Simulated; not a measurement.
# CH₇OSi₂ (doublet): what the fields show

The calculation's input:

```
crystal:
  periodic: [false, false, false]
  atoms:
    - {symbol: C, position_ang: [0.471696, 2.202439, -0.221220]}
    - {symbol: O, position_ang: [-0.032028, 0.981857, 0.270834]}
    - {symbol: Si, position_ang: [-0.447134, -0.302187, -0.677129]}
    - {symbol: Si, position_ang: [-0.539153, -2.213427, 0.661614]}
    - {symbol: H, position_ang: [1.181697, 2.044735, -1.041207]}
    - {symbol: H, position_ang: [-0.340665, 2.843505, -0.578351]}
    - {symbol: H, position_ang: [0.986604, 2.713779, 0.594046]}
    - {symbol: H, position_ang: [0.535432, -0.403147, -1.807805]}
    - {symbol: H, position_ang: [-1.604426, -2.050145, 1.685288]}
    - {symbol: H, position_ang: [0.744749, -2.515421, 1.354932]}
    - {symbol: H, position_ang: [-0.891369, -3.358988, -0.220602]}
basis:
  gaussian: {orbitals: def2-TZVPP}
magnetization: {spin_polarized: true, initial_magnetization: 1}
hamiltonian: {xc: pbe0, dispersion: d4}
output: {orbitals: {seedname: orbitals}}
```

Command:

```sh
dft run in.yaml --threads 2 --pin off --events-out ev --progress --plain --max-ram 22528MiB --backend cpu
```

Geometry: PBE0-D4/def2-TZVP.

Computed with UKS PBE0-D4/def2-TZVPP.

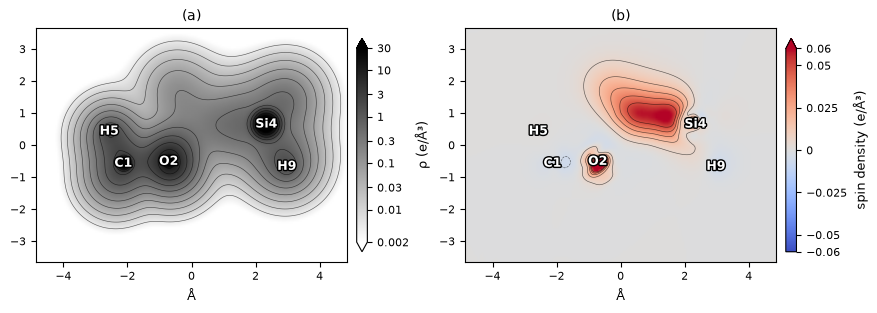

Figure 1. (a) electron density; (b) spin density (α minus β) on the plane of atoms O2, C1 and H5.

### Describe what can be read from this map.

- The plane passes through C, O, Si and H nuclei.
- C–O (1.41 Å): the density is about 2 e/Å³ at the midpoint, with its minimum of 1.7 e/Å³ about 0.5 Å from C.
- C–H (1.10 Å): ρ at the midpoint is about 2 e/Å³.
- Si–H (1.49 Å): the density is about 0.79 e/Å³ at the midpoint.
- The unpaired spin (1 electron) lies mostly on Si3 (about 0.7), Si4 (about 0.1) and O2 (about 0.1), in electrons by Hirshfeld's partition.

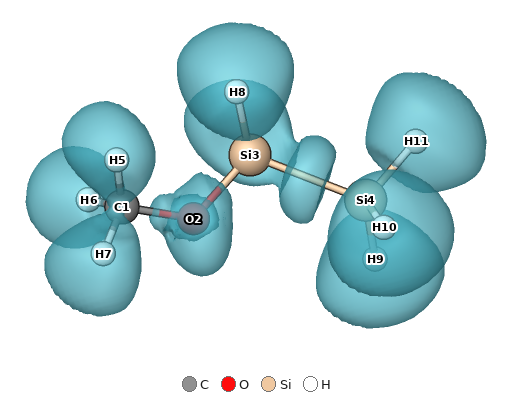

Figure 2. Isosurface of the electron localisation function at 0.75 (cyan), seen across its widest extent. Only the valence region is drawn (cores and ρ < 0.01 e/Å³ removed).

### Identify the bonds, lone pairs and shells in this picture.

At this value the surface marks out five regions around hydrogen nuclei, one region on O in which the atom's valence shell and bonds are merged, one region on Si in which the atom's valence shell and bonds are merged and one joined region spread over several atoms (C, H), in which their bonds and any lone pairs are merged. Along the contacts the grid gives the following. C–O (1.41 Å): the ELF peaks at about 0.85 between the atoms; a shared but strongly polarised pair. Si–O (1.65 Å): the ELF peaks at about 0.85 between the atoms; a shared but strongly polarised pair.

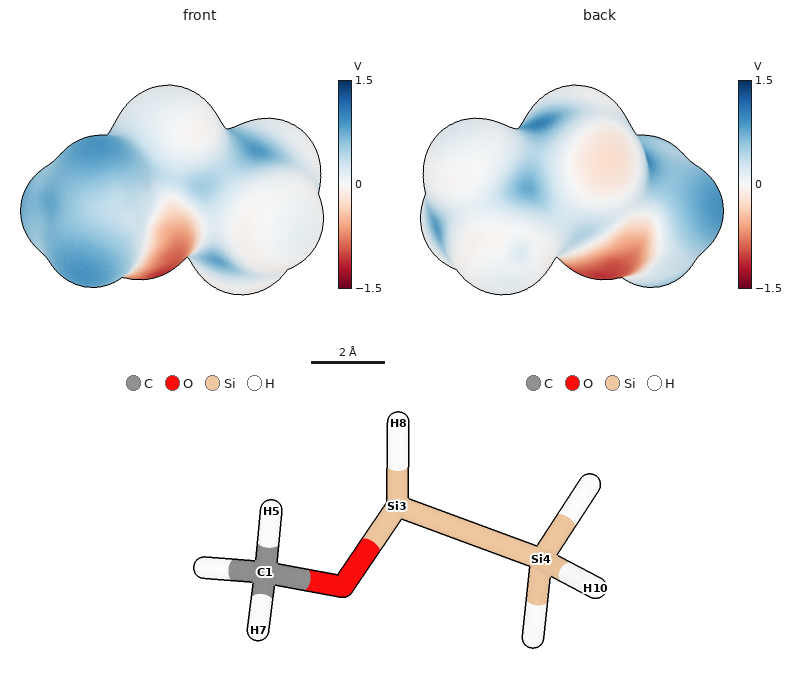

Figure 3. The molecular electrostatic potential painted on the density surface at 0.002 e/bohr³, seen from the front and from behind; the colour scale runs from red (negative) to blue (positive). The bare structure is drawn below in the same view.

### Describe the electrostatic potential map.

The most negative region (about −1.0 V, or −23 kcal/mol for a unit charge) lies over O2, the most positive (about +0.9 V, or +21 kcal/mol for a unit charge) over Si3 and H7. O2 is a likely acceptor of a hydrogen bond.

Timing: the PBE0-D4/def2-TZVPP single point behind this (11 atoms in its input) took 7 s of wall time on 2 threads of AMD EPYC 7R13. The host was shared, and the program was a development build.
